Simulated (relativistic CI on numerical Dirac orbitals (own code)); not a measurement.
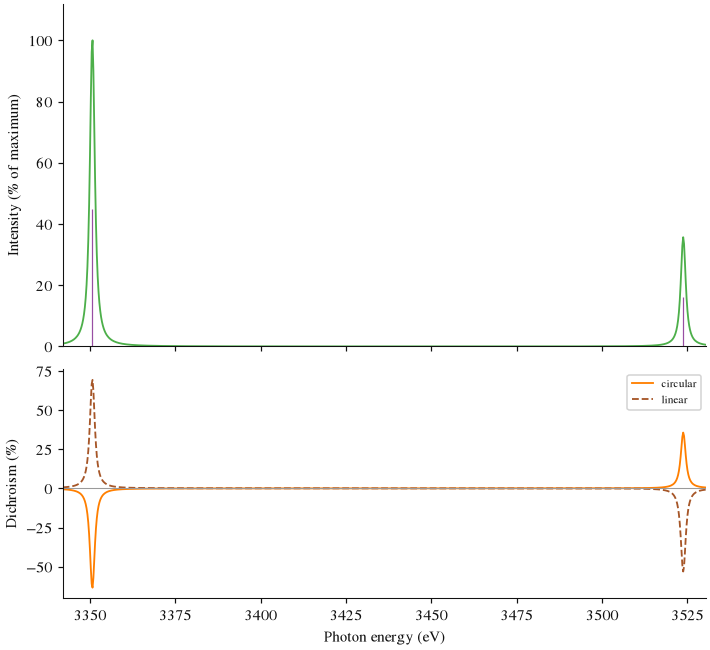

Computed core-level spectrum (absorption) of an ion of charge +2 in a field of D3d symmetry with 10Dq = 29,550, Dσ = 510, Dτ = 320 cm⁻¹. Sticks are the strongest transitions, on a scale of their own. Multiplet model: relativistic Dirac–Coulomb–Breit theory, one configuration a step, Slater integrals scaled by 0.7, 300 K, Voigt broadening (Lorentzian 1.6 eV, Gaussian 0.5 eV full widths), computed with a radial Dirac CI code. Dichroism is for the ground state at zero temperature, magnetised by an exchange field of 10 meV on Sz (linear: z less the mean of x and y).

Q: Which element and which edge or line is it?

A: L₂,₃ X-ray absorption of Ag²⁺ (silver, Z = 47), initial configuration [Kr] 4d⁹. The main maxima lie at 3350.7 eV (100) and 3523.8 eV (36), heights in % of the largest; the centroid is at 3396.1 eV. The lower edge holds 0.74 of the intensity (branching ratio, edges parted at 3437 eV), and the core spin-orbit splitting of the orbitals is 178 eV. The ground state has S = 0.50. The circular dichroism (Δm = −1 less Δm = +1) is largest at 3350.8 eV, −63 % of the isotropic maximum; its integrals over the lower and upper edge are −0.156 and 0.087 of the sum over the three polarisations. The magnetised ground state has ⟨Lz⟩ = −0.12 and ⟨Sz⟩ = −0.50.

Note: free-ion energies, so absolute edge positions are off by a few eV from solids.
